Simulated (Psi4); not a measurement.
## Run report: BH2O, geometry relaxation (part 1 of 3)

System: BH2O, multiplicity 2, SMILES [BH]O.
Method: r2SCAN/def2-SVP, UKS, dispersion D4 (Psi4 1.11).

The geometry comes from this level: PBE0-D4/def2-TZVP.

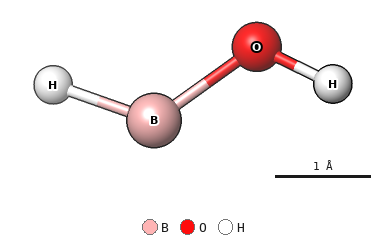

*The structure as given in the input (ball-and-stick view, seen at a tilt).*

Bond lengths as drawn: B–H 1.20 Å, B–O 1.33 Å and H–O 0.96 Å.

### Input (input.in)
```
memory 1600 mb

molecule {
  0 2
  B
  O 1 r2
  H 1 r3 2 a3
  H 2 r4 1 a4 3 d4

  r2 = 1.333089
  r3 = 1.200741
  a3 = 120.96684
  r4 = 0.961414
  a4 = 114.64972
  d4 = -179.98679
}

set basis def2-SVP
set reference uks
set geom_maxiter 60

e, wfn = optimize("r2scan-d4", return_wfn=True)
```

Machine: 1 thread of Intel Xeon (Granite Rapids), 64 GiB of memory available, shared host.

Launched with:
```bash
psi4 -n 1 input.in input.out
```

### Log
```
Psi4 1.11 release

gradient() will perform analytic gradient computation.

   => Loading Basis Set <=

    Name: DEF2-SVP
    Role: ORBITAL
    Keyword: BASIS

   => R2SCAN-D4(BJ,EEQ)ATM: Empirical Dispersion <=

        a1 =       0.515592
        a2 =       5.773429
       alp =      16.000000
        s6 =       1.000000
        s8 =       0.601875
        s9 =       1.000000
        ga =       3.000000
        gc =       2.000000
        wf =       6.000000

         ---------------------------------------------------------
                                   SCF
                              UKS Reference
                        1 Threads,   1525 MiB Core
         ---------------------------------------------------------

  ==> Geometry <==

    Molecular point group: c1
    Full point group: C1

    Geometry (in Angstrom), charge = 0, multiplicity = 2:

       Center              X                  Y                   Z               Mass
    ------------   -----------------  -----------------  -----------------  -----------------
         B           -0.000006996555    -0.005410363548    -0.773525632997    11.009305360000
         O           -0.000006996555    -0.005410363548     0.559563367003    15.994914619570
         H           -0.000006996555     1.024183301421    -1.391357191060     1.007825032230
         H            0.000194466101    -0.879215035361     0.960539967725     1.007825032230

  Running in c1 symmetry.

  Rotational constants: A =     11.74720  B =      1.13303  C =      1.03336 [cm^-1]
  Rotational constants: A = 352172.26800  B =  33967.34261  C =  30979.35510 [MHz]
  Nuclear repulsion =   25.941703372669032

  Charge       = 0
  Multiplicity = 2
  Electrons    = 15
  Nalpha       = 8
  Nbeta        = 7

  ==> Algorithm <==

  SCF Algorithm Type is DF.
  DIIS enabled.
  MOM disabled.
  Fractional occupation disabled.
  Guess Type is SAD.
  Energy threshold   = 1.00e-08
  Density threshold  = 1.00e-08
  Integral threshold = 1.00e-12

  ==> Primary Basis <==

  Basis Set: DEF2-SVP
    Blend: DEF2-SVP
    Number of shells: 18
    Number of basis functions: 38
    Number of Cartesian functions: 40
    Spherical Harmonics?: true
    Max angular momentum: 2

  ==> DFT Potential <==

   => LibXC <=

    Version 7.1.2

   => Composite Functional: R2SCAN-D4BJEEQATM <=

    r2SCAN Meta-GGA XC Functional  (0.1021/acs.jpclett.0c02405)

    Deriv               =              1
    GGA                 =           TRUE
    Meta                =           TRUE

    Exchange Hybrid     =          FALSE
    MP2 Hybrid          =          FALSE

   => Exchange Functionals <=

    1.0000   XC_MGGA_X_R2SCAN

   => Correlation Functionals <=

    1.0000   XC_MGGA_C_R2SCAN

   => LibXC Density Thresholds  <==

    XC_MGGA_C_R2SCAN:  1.00E-15
    XC_MGGA_X_R2SCAN:  1.00E-11

   => Molecular Quadrature <=

    Radial Scheme          =       TREUTLER
    Pruning Scheme         =           NONE
    Nuclear Scheme         =       TREUTLER

    Blocking Scheme        =         OCTREE
    BS radius alpha        =              1
    Pruning alpha          =              1
    Radial Points          =             75
    Spherical Points       =            302
    Total Points           =          87560
    Total Blocks           =            707
    Max Points             =            256
    Max Functions          =             38
    Weights Tolerance      =       1.00E-15

   => Loading Basis Set <=

    Name: (DEF2-SVP AUX)
    Role: JKFIT
    Keyword: DF_BASIS_SCF

  ==> Integral Setup <==

  DFHelper Memory: AOs need 0.003 GiB; user supplied 0.888 GiB.
  SCF_SUBTYPE=INCORE selected. In-core MEM_DF algorithm will be used.
  Using in-core AOs.

  ==> MemDFJK: Density-Fitted J/K Matrices <==

    J tasked:                   Yes
    K tasked:                    No
    wK tasked:                   No
    Memory [MiB]:               909
    Algorithm:                 Core
    Schwarz Cutoff:           1E-12
    Mask sparsity (%):       0.0000
    Fitting Condition:        1E-10

   => Auxiliary Basis Set <=

  Basis Set: (DEF2-SVP AUX)
    Blend: DEF2-UNIVERSAL-JKFIT
    Number of shells: 62
    Number of basis functions: 188
    Number of Cartesian functions: 222
    Spherical Harmonics?: true
    Max angular momentum: 4

  Cached 100.0% of DFT collocation blocks in 0.229 [GiB].

  Minimum eigenvalue in the overlap matrix is 2.3181883367E-02.
  Reciprocal condition number of the overlap matrix is 5.6356557725E-03.
    Using symmetric orthogonalization.

  ==> Pre-Iterations <==

  SCF Guess: Superposition of Atomic Densities via on-the-fly atomic UHF (no occupation information).

   -------------------------
    Irrep   Nso     Nmo
   -------------------------
     A         38      38
   -------------------------
    Total      38      38
   -------------------------

  ==> Iterations <==

                           Total Energy        Delta E     RMS |[F,P]|

   @DF-UKS iter SAD:  -100.66192510245237   -1.00662e+02   0.00000e+00
   @DF-UKS iter   1:  -100.96787673056788   -3.05952e-01   1.51964e-02 DIIS/ADIIS
   @DF-UKS iter   2:  -100.63309662202845    3.34780e-01   2.80898e-02 DIIS/ADIIS
   @DF-UKS iter   3:  -101.09432433601005   -4.61228e-01   2.76446e-03 DIIS/ADIIS
   @DF-UKS iter   4:  -101.10133215203840   -7.00782e-03   5.94071e-04 DIIS/ADIIS
   @DF-UKS iter   5:  -101.10161854910558   -2.86397e-04   8.39096e-05 DIIS
   @DF-UKS iter   6:  -101.10162460897844   -6.05987e-06   9.27729e-06 DIIS
   @DF-UKS iter   7:  -101.10162471660070   -1.07622e-07   2.73691e-06 DIIS
   @DF-UKS iter   8:  -101.10162472374478   -7.14408e-09   7.12433e-07 DIIS
   @DF-UKS iter   9:  -101.10162472440567   -6.60890e-10   1.52370e-07 DIIS
   @DF-UKS iter  10:  -101.10162472445433   -4.86580e-11   3.65652e-08 DIIS
   @DF-UKS iter  11:  -101.10162472445758   -3.25429e-12   6.76126e-09 DIIS
  Energy and wave function converged.

  ==> Post-Iterations <==

   Electrons on quadrature grid:
      Nalpha   =    8.0000001233 ; deviation = 1.233e-07
      Nbeta    =    7.0000000346 ; deviation = 3.463e-08
      Ntotal   =   15.0000001579 ; deviation = 1.579e-07

   @Spin Contamination Metric:   2.503629039E-03
   @S^2 Expected:                7.500000000E-01
   @S^2 Observed:                7.525036290E-01
   @S   Expected:                5.000000000E-01
   @S   Observed:                5.000000000E-01

    Orbital Energies [Eh]
    ---------------------

    Alpha Occupied:

       1A    -19.007575     2A     -6.678405     3A     -1.005794
       4A     -0.556125     5A     -0.399923     6A     -0.379316
       7A     -0.355344     8A     -0.167878

    Alpha Virtual:

       9A     -0.043104    10A      0.050252    11A      0.168492
      12A      0.183882    13A      0.230358    14A      0.287609
      15A      0.319467    16A      0.501761    17A      0.555396
      18A      0.694119    19A      0.917306    20A      0.919250
      21A      0.948950    22A      0.958775    23A      1.086482
      24A      1.125983    25A      1.259689    26A      1.355060
      27A      1.488338    28A      1.516835    29A      1.690662
      30A      1.790310    31A      1.969146    32A      2.244734
      33A      2.525700    34A      2.861197    35A      2.976435
      36A      3.123600    37A      3.321403    38A      3.713302

    Beta Occupied:

       1A    -19.005658     2A     -6.667222     3A     -1.001776
       4A     -0.549720     5A     -0.380925     6A     -0.358151
       7A     -0.353862

    Beta Virtual:

       8A     -0.044618     9A     -0.009372    10A      0.061141
      11A      0.190695    12A      0.207102    13A      0.273732
      14A      0.350084    15A      0.358269    16A      0.529238
      17A      0.578067    18A      0.722549    19A      0.926981
      20A      0.937926    21A      0.993670    22A      1.004792
      23A      1.124144    24A      1.139121    25A      1.283615
      26A      1.379460    27A      1.503108    28A      1.540774
      29A      1.721847    30A      1.802553    31A      1.999292
      32A      2.259785    33A      2.543265    34A      2.871798
      35A      2.979635    36A      3.144176    37A      3.331874
      38A      3.726920

    Final Occupation by Irrep:
              A
    DOCC [     7 ]
    SOCC [     1 ]
    NA   [     8 ]
    NB   [     7 ]

  @DF-UKS Final Energy:  -101.10162472445758

   => Energetics <=

    Nuclear Repulsion Energy =             25.9417033726690320
    One-Electron Energy =                -188.5560115403635564
    Two-Electron Energy =                  74.8176490144445125
    DFT Exchange-Correlation Energy =     -13.3047452659618912
    Empirical Dispersion Energy =          -0.0002203052456584
    VV10 Nonlocal Energy =                  0.0000000000000000
    Total Energy =                       -101.1016247244575794

  UHF NO Occupations:
  HONO-2 :    6  A 1.9994833
  HONO-1 :    7  A 1.9993890
  HONO-0 :    8  A 1.0000000
  LUNO+0 :    9  A 0.0006110
  LUNO+1 :   10  A 0.0005167
  LUNO+2 :   11  A 0.0000784
  LUNO+3 :   12  A 0.0000398

Computation Completed

Properties will be evaluated at   0.000000,   0.000000,   0.000000 [a0]

Properties computed using the SCF density matrix

 Multipole Moments:

 ------------------------------------------------------------------------------------
     Multipole            Electronic (a.u.)      Nuclear  (a.u.)        Total (a.u.)
 ------------------------------------------------------------------------------------

 L = 1.  Multiply by 2.5417464519 to convert [e a0] to [Debye]
 Dipole X            :         -0.0000708            0.0001824            0.0001116
 Dipole Y            :         -0.5829089            0.1410370           -0.4418720
 Dipole Z            :          0.1345020            0.3364876            0.4709896
 Magnitude           :                                                    0.6458189

 ------------------------------------------------------------------------------------

	total time  =          5 seconds =       0.08 minutes

         ------------------------------------------------------------
                                   SCF GRAD
         ------------------------------------------------------------

  ==> Geometry <==

    Molecular point group: c1
    Full point group: C1

    Geometry (in Angstrom), charge = 0, multiplicity = 2:

       Center              X                  Y                   Z               Mass
    ------------   -----------------  -----------------  -----------------  -----------------
         B           -0.000006996555    -0.005410363548    -0.773525632997    11.009305360000
         O           -0.000006996555    -0.005410363548     0.559563367003    15.994914619570
         H           -0.000006996555     1.024183301421    -1.391357191060     1.007825032230
         H            0.000194466101    -0.879215035361     0.960539967725     1.007825032230

  Nuclear repulsion =   25.941703372669032

  ==> Basis Set <==

  Basis Set: DEF2-SVP
    Blend: DEF2-SVP
    Number of shells: 18
    Number of basis functions: 38
    Number of Cartesian functions: 40
    Spherical Harmonics?: true
    Max angular momentum: 2

  ==> DFJKGrad: Density-Fitted SCF Gradients <==

    Gradient:                    1
    J tasked:                  Yes
    K tasked:                   No
    wK tasked:                  No
    Integrals threads:           1
    Memory [MiB]:             1144
    Schwarz Cutoff:          1E-12
    Fitting Condition:       1E-10

   => Auxiliary Basis Set <=

  Basis Set: (DEF2-SVP AUX)
    Blend: DEF2-UNIVERSAL-JKFIT
    Number of shells: 62
    Number of basis functions: 188
    Number of Cartesian functions: 222
    Spherical Harmonics?: true
    Max angular momentum: 4

   => Molecular Quadrature <=

    Radial Scheme          =       TREUTLER
    Pruning Scheme         =           NONE
    Nuclear Scheme         =       TREUTLER

    Blocking Scheme        =         OCTREE
    BS radius alpha        =              1
    Pruning alpha          =              1
    Radial Points          =             75
    Spherical Points       =            302
    Total Points           =          87560
    Total Blocks           =            707
    Max Points             =            256
    Max Functions          =             38
    Weights Tolerance      =       1.00E-15

  -Total Gradient:
     Atom            X                  Y                   Z
    ------   -----------------  -----------------  -----------------
       1       -0.000004506534     0.005509124950     0.000830620203
       2       -0.000003117159    -0.004983779957    -0.001208001990
       3        0.000004015220    -0.004840415861     0.002590931479
       4        0.000003537320     0.005097313181    -0.002004853315

	total time  =          0 seconds =       0.00 minutes

    			-----------------------------------------

    			 OPTKING 3.0: for geometry optimizations

    			        with contributions from

    			-----------------------------------------

	                            ===> Fragment 1 <==

	 Z (Atomic Numbers)          Masses                          Geom
	       5.000000            11.009305         -0.00001322 -0.01022411 -1.46175160
	       8.000000            15.994915         -0.00001322 -0.01022411  1.05742151
	       1.000000             1.007825         -0.00001322  1.93542594 -2.62928403
	       1.000000             1.007825          0.00036749 -1.66147562  1.81515747
```

The Psi4 run behind this (4 atoms in its input) took 12 s on one thread of Intel Xeon 6975P-C (Granite Rapids). The machine was shared with other jobs, which can slow a run.
